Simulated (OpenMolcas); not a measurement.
## Run report: AlH2O2, excited-state calculation (part 3 of 3)

Continued. System: AlH2O2, multiplicity 2. Method: CASPT2/ANO-RCC-VDZP, DKH2 (OpenMolcas 26.06). The geometry comes from this level: PBE0-D4/def2-TZVP.

Geometry of the input (Å):
```
O  -1.5735  -0.3246  -0.2375
Al 0.0185  -0.8251  0.0650
O  1.2494  0.3483  0.1600
H  -1.8097  0.5958  -0.3592
H  2.1651  0.1318  0.3304
```

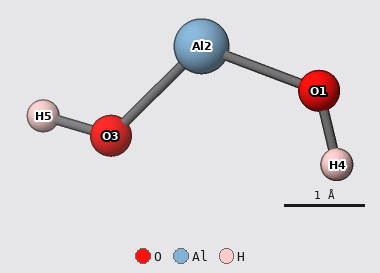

Fig. 1: The input geometry (ball-and-stick view, seen at a tilt; atoms are numbered from 1 in the order of the input). Sticks mark near contacts.

Log, continued:
```
********************************************************************************
 Multi-State initialization phase begins for group   1
--------------------------------------------------------------------------------
********************************************************************************
 Compute H0 matrices for state    1
--------------------------------------------------------------------------------
--------------------------------------------------------------------------------
 H0 matrices have been computed.

********************************************************************************
  CASPT2 EQUATION SOLUTION
--------------------------------------------------------------------------------

  Total nr of CASPT2 parameters:
   Before reduction:      156384
   After  reduction:      154479

 Variance of |WF0>:       2.1373523920

 The contributions to the second order correlation energy in atomic units.
-----------------------------------------------------------------------------------------------------------------------------
  IT.      VJTU        VJTI        ATVX        AIVX        VJAI        BVAT        BJAT        BJAI        TOTAL       RNORM
-----------------------------------------------------------------------------------------------------------------------------
   1    -0.000342   -0.000483   -0.032323   -0.022999   -0.015068   -0.055287   -0.089719   -0.278860   -0.495079    0.004509
   2    -0.000352   -0.000487   -0.032537   -0.022984   -0.015101   -0.055413   -0.089939   -0.278977   -0.495790    0.000469
   3    -0.000352   -0.000487   -0.032547   -0.022988   -0.015101   -0.055421   -0.089957   -0.278983   -0.495835    0.000052
   4    -0.000352   -0.000487   -0.032546   -0.022988   -0.015101   -0.055420   -0.089955   -0.278982   -0.495830    0.000006
-----------------------------------------------------------------------------------------------------------------------------

  FINAL CASPT2 RESULT:

      Reference energy:        -393.4621000054
      E2 (Non-variational):      -0.4958293145
      Shift correction:          -0.0076940384
      E2 (Variational):          -0.5035233530
      Total energy:            -393.9656233584
      Residual norm:              0.0000005909
      Reference weight:           0.86457

      Contributions to the CASPT2 correlation energy
      Active & Virtual Only:         -0.0879659531
      One Inactive Excited:          -0.1132942588
      Two Inactive Excited:          -0.2945691027

++ Denominators, etc.
--------------------------------------------------------------------------------------------------------------
 Report on small energy denominators, large coefficients, and large energy contributions.
CASE  SYMM ACTIVE-MIX  NON-ACTIVE INDICES          DENOMINATOR     RHS VALUE       COEFFICIENT     CONTRIBUTION
ATVX     1  Mu1.0001  Se1.018                       0.22901767      0.02432679     -0.03951682     -0.00096132
ATVX     1  Mu1.0001  Se1.019                       0.24215327     -0.01195620      0.01871233     -0.00022373
ATVX     1  Mu1.0001  Se1.020                       0.36640637     -0.04056338      0.06490487     -0.00263276
ATVX     1  Mu1.0001  Se1.024                       0.59194681      0.02135298     -0.02865953     -0.00061197
ATVX     1  Mu1.0003  Se1.026                       0.97002927      0.03390527     -0.02604421     -0.00088304
ATVX     1  Mu1.0015  Se1.026                       1.54432906      0.04610453     -0.02839789     -0.00130927
ATVX     1  Mu1.0001  Se1.028                       0.78364616     -0.02331471      0.02515249     -0.00058642
ATVX     1  Mu1.0001  Se1.032                       1.04526528      0.03092247     -0.02521607     -0.00077974
--

   (Skipping property calculation,
    use PROP keyword to activate)
--

++ CASPT2 computation for group   2

********************************************************************************
 Multi-State initialization phase begins for group   2
--------------------------------------------------------------------------------
********************************************************************************
 Compute H0 matrices for state    2
--------------------------------------------------------------------------------
--------------------------------------------------------------------------------
 H0 matrices have been computed.

********************************************************************************
  CASPT2 EQUATION SOLUTION
--------------------------------------------------------------------------------

  Total nr of CASPT2 parameters:
   Before reduction:      156384
   After  reduction:      154479

 Variance of |WF0>:       2.0850069590

 The contributions to the second order correlation energy in atomic units.
-----------------------------------------------------------------------------------------------------------------------------
  IT.      VJTU        VJTI        ATVX        AIVX        VJAI        BVAT        BJAT        BJAI        TOTAL       RNORM
-----------------------------------------------------------------------------------------------------------------------------
   1    -0.000240   -0.000475   -0.024826   -0.024568   -0.014986   -0.050121   -0.087794   -0.279103   -0.482113    0.002612
   2    -0.000241   -0.000477   -0.024969   -0.024615   -0.015002   -0.050178   -0.087874   -0.279147   -0.482504    0.000244
   3    -0.000241   -0.000477   -0.024975   -0.024619   -0.015003   -0.050179   -0.087877   -0.279149   -0.482520    0.000023
   4    -0.000241   -0.000477   -0.024975   -0.024618   -0.015002   -0.050179   -0.087877   -0.279148   -0.482517    0.000002
-----------------------------------------------------------------------------------------------------------------------------

  FINAL CASPT2 RESULT:

      Reference energy:        -393.3290147623
      E2 (Non-variational):      -0.4825171690
      Shift correction:          -0.0063329753
      E2 (Variational):          -0.4888501443
      Total energy:            -393.8178649066
      Residual norm:              0.0000001736
      Reference weight:           0.86939

      Contributions to the CASPT2 correlation energy
      Active & Virtual Only:         -0.0751533097
      One Inactive Excited:          -0.1127362345
      Two Inactive Excited:          -0.2946276249

++ Denominators, etc.
--------------------------------------------------------------------------------------------------------------
 Report on small energy denominators, large coefficients, and large energy contributions.
CASE  SYMM ACTIVE-MIX  NON-ACTIVE INDICES          DENOMINATOR     RHS VALUE       COEFFICIENT     CONTRIBUTION
VJTU     1  Mu1.0001  In1.012                       0.29079592     -0.00000789      0.00001631     -0.00000000
VJTU     1  Mu1.0001  In1.013                       0.26910983     -0.00580103      0.00900473     -0.00005224
ATVX     1  Mu1.0001  Se1.018                      -0.00942945      0.00000545      0.00000055      0.00000000
ATVX     1  Mu1.0001  Se1.019                       0.01833300     -0.00001322      0.00000264     -0.00000000
ATVX     1  Mu1.0001  Se1.020                       0.14139888      0.00001904     -0.00002490     -0.00000000
ATVX     1  Mu1.0001  Se1.021                       0.16511047     -0.00002087      0.00002851     -0.00000000
ATVX     1  Mu1.0008  Se1.021                       0.75026168     -0.02290296      0.02573663     -0.00058945
ATVX     1  Mu1.0005  Se1.023                       0.84961468      0.02469921     -0.02546526     -0.00062897
ATVX     1  Mu1.0001  Se1.026                       0.41613931      0.02957003     -0.04650071     -0.00137503
ATVX     1  Mu1.0017  Se1.026                       1.46458373      0.04525765     -0.02923414     -0.00132307
ATVX     1  Mu1.0022  Se1.032                       1.89298295      0.05230371     -0.02616008     -0.00136827
AIVX     1  Mu1.0014  In1.010 Se1.025               1.68712157      0.05242525     -0.02970953     -0.00155753
BJAIP    1  Se1.027 In1.011 Se1.027 In1.011         2.54669907      0.06982041     -0.02705044     -0.00188867
BJAIP    1  Se1.031 In1.013 Se1.031 In1.013         2.58495355      0.06718788     -0.02570485     -0.00172705
BJAIM    1  Se1.027 In1.011 Se1.033 In1.012         2.85845495     -0.07701876      0.02670737     -0.00205697
BJAIM    1  Se1.027 In1.011 Se1.030 In1.013         2.56582631      0.06581767     -0.02535103     -0.00166855
--

   (Skipping property calculation,
    use PROP keyword to activate)
--

++ CASPT2 computation for group   3

********************************************************************************
 Multi-State initialization phase begins for group   3
--------------------------------------------------------------------------------
********************************************************************************
 Compute H0 matrices for state    3
--------------------------------------------------------------------------------
--------------------------------------------------------------------------------
 H0 matrices have been computed.

********************************************************************************
  CASPT2 EQUATION SOLUTION
--------------------------------------------------------------------------------

  Total nr of CASPT2 parameters:
   Before reduction:      156384
   After  reduction:      154479

 Variance of |WF0>:       2.0319575855

 The contributions to the second order correlation energy in atomic units.
-----------------------------------------------------------------------------------------------------------------------------
  IT.      VJTU        VJTI        ATVX        AIVX        VJAI        BVAT        BJAT        BJAI        TOTAL       RNORM
-----------------------------------------------------------------------------------------------------------------------------
   1    -0.000466   -0.000430   -0.021471   -0.026456   -0.016789   -0.045466   -0.082122   -0.278837   -0.472038    0.002893
   2    -0.000471   -0.000434   -0.021515   -0.026474   -0.016817   -0.045539   -0.082286   -0.278932   -0.472467    0.000230
   3    -0.000471   -0.000434   -0.021517   -0.026476   -0.016817   -0.045540   -0.082292   -0.278934   -0.472480    0.000024
   4    -0.000471   -0.000434   -0.021516   -0.026475   -0.016817   -0.045540   -0.082291   -0.278933   -0.472477    0.000003
-----------------------------------------------------------------------------------------------------------------------------

  FINAL CASPT2 RESULT:

      Reference energy:        -393.2937590177
      E2 (Non-variational):      -0.4724773308
      Shift correction:          -0.0069739667
      E2 (Variational):          -0.4794512976
      Total energy:            -393.7732103153
      Residual norm:              0.0000002917
      Reference weight:           0.86906

      Contributions to the CASPT2 correlation energy
      Active & Virtual Only:         -0.0670560356
      One Inactive Excited:          -0.1092374758
      Two Inactive Excited:          -0.2961838194

++ Denominators, etc.
--------------------------------------------------------------------------------------------------------------
 Report on small energy denominators, large coefficients, and large energy contributions.
CASE  SYMM ACTIVE-MIX  NON-ACTIVE INDICES          DENOMINATOR     RHS VALUE       COEFFICIENT     CONTRIBUTION
VJTU     1  Mu1.0001  In1.011                       0.09826775      0.00000138     -0.00000264     -0.00000000
VJTU     1  Mu1.0001  In1.012                      -0.05149897     -0.00000185     -0.00000526      0.00000000
VJTU     1  Mu1.0002  In1.012                       0.25509139     -0.00030767      0.00136508     -0.00000042
VJTU     1  Mu1.0003  In1.012                       0.25509139     -0.00145146      0.00275216     -0.00000399
VJTU     1  Mu1.0001  In1.013                      -0.08204350     -0.00392516     -0.00193374      0.00000759
VJTU     1  Mu1.0002  In1.013                       0.22454686      0.00000486     -0.00000870     -0.00000000
VJTU     1  Mu1.0003  In1.013                       0.22454686     -0.00000524      0.00000874     -0.00000000
ATVX     1  Mu1.0001  Se1.018                      -0.11497209     -0.00001112     -0.00001236      0.00000000
ATVX     1  Mu1.0002  Se1.018                       0.19598454     -0.01622774      0.02321863     -0.00037679
ATVX     1  Mu1.0003  Se1.018                       0.19598454      0.00979344     -0.01363571     -0.00013354
ATVX     1  Mu1.0001  Se1.019                      -0.05635029     -0.00001110     -0.00000691      0.00000000
ATVX     1  Mu1.0002  Se1.019                       0.25460634     -0.00486559      0.00822221     -0.00004001
ATVX     1  Mu1.0003  Se1.019                       0.25460634      0.00496592     -0.00841809     -0.00004180
ATVX     1  Mu1.0001  Se1.020                       0.06782740      0.00002584     -0.00001918     -0.00000000
ATVX     1  Mu1.0001  Se1.021                       0.12086396     -0.00001284      0.00001552     -0.00000000
ATVX     1  Mu1.0011  Se1.021                       1.00438745     -0.03945888      0.03259775     -0.00128627
ATVX     1  Mu1.0001  Se1.022                       0.23195070      0.00000429     -0.00000732     -0.00000000
ATVX     1  Mu1.0001  Se1.023                       0.27220707     -0.00871941      0.01582031     -0.00013794
ATVX     1  Mu1.0006  Se1.023                       0.88975406     -0.02253879      0.02505232     -0.00056465
ATVX     1  Mu1.0008  Se1.023                       0.89412034     -0.05480527      0.05031926     -0.00275776
ATVX     1  Mu1.0001  Se1.024                       0.28742325      0.00006239     -0.00011398     -0.00000001
ATVX     1  Mu1.0001  Se1.025                       0.28396636      0.00004513     -0.00007883     -0.00000000
ATVX     1  Mu1.0011  Se1.025                       1.16748984     -0.03937444      0.02854071     -0.00112377
ATVX     1  Mu1.0008  Se1.026                       0.97838119      0.05590086     -0.04719387     -0.00263818
ATVX     1  Mu1.0008  Se1.030                       1.10203172     -0.03871882      0.02855105     -0.00110546
ATVX     1  Mu1.0011  Se1.032                       1.56764491      0.05220396     -0.02837251     -0.00148116
AIVX     1  Mu1.0001  In1.012 Se1.018               0.19760337     -0.00000307      0.00000370     -0.00000000
AIVX     1  Mu1.0002  In1.012 Se1.018               0.19769364     -0.00000677      0.00000809     -0.00000000
AIVX     1  Mu1.0001  In1.013 Se1.018               0.16705884      0.00069609     -0.00085150     -0.00000059
AIVX     1  Mu1.0002  In1.013 Se1.018               0.16714912      0.00169113     -0.00194505     -0.00000329
AIVX     1  Mu1.0001  In1.012 Se1.019               0.25622517      0.00000413     -0.00000729     -0.00000000
AIVX     1  Mu1.0002  In1.012 Se1.019               0.25631545      0.00000820     -0.00001388     -0.00000000
AIVX     1  Mu1.0001  In1.013 Se1.019               0.22568064     -0.00325957      0.00532502     -0.00001736
AIVX     1  Mu1.0002  In1.013 Se1.019               0.22577092     -0.00194631      0.00326322     -0.00000635
AIVX     1  Mu1.0005  In1.010 Se1.020               1.08087887      0.03556608     -0.02712814     -0.00096484
AIVX     1  Mu1.0005  In1.010 Se1.025               1.29701782     -0.04376638      0.02874819     -0.00125820
AIVX     1  Mu1.0008  In1.008 Se1.047               3.95545475      0.10656428     -0.02685895     -0.00286221
BVATP    1  Mu1.0001  Se1.021 Se1.021               0.91685726      0.04212303     -0.04149755     -0.00174800
BJAIP    1  Se1.027 In1.011 Se1.027 In1.011         2.51851300      0.06475724     -0.02535934     -0.00164220
BJAIP    1  Se1.031 In1.013 Se1.031 In1.013         2.54681675      0.08024002     -0.03113821     -0.00249853
BJAIM    1  Se1.027 In1.011 Se1.033 In1.012         2.80056194     -0.07278676      0.02573819     -0.00187340
--

   (Skipping property calculation,
    use PROP keyword to activate)
--

  Total CASPT2 energies:
::    CASPT2 Root  1     Total energy:   -393.96562336
::    CASPT2 Root  2     Total energy:   -393.81786491
::    CASPT2 Root  3     Total energy:   -393.77321032

  A NEW JOBIPH FILE NAMED 'JOBMIX' IS PREPARED.
********************************************************************************
--- Stop Module: caspt2 /rc=_RC_ALL_IS_WELL_ ---
--- Module caspt2 spent 1 second ---

.##################.
.# Happy landing! #.
.##################.

    Timing: Wall=8.15 User=7.24 System=0.89
```

Results in brief:

| quantity | value |
| --- | --- |
| outcome | converged |
| total energy | −393.965623 hartree |
| CASSCF energy | −393.462100 hartree |
| basis functions | 56 |
| wall time | 8.4 s |
| peak memory | 0.39 GiB |

Notes:

Settings noted for this run: prwf set to 0.1 (from default).

Hardware used: one thread of Intel Xeon Platinum 8259CL (Skylake/Cascade Lake). The host was shared with other jobs.
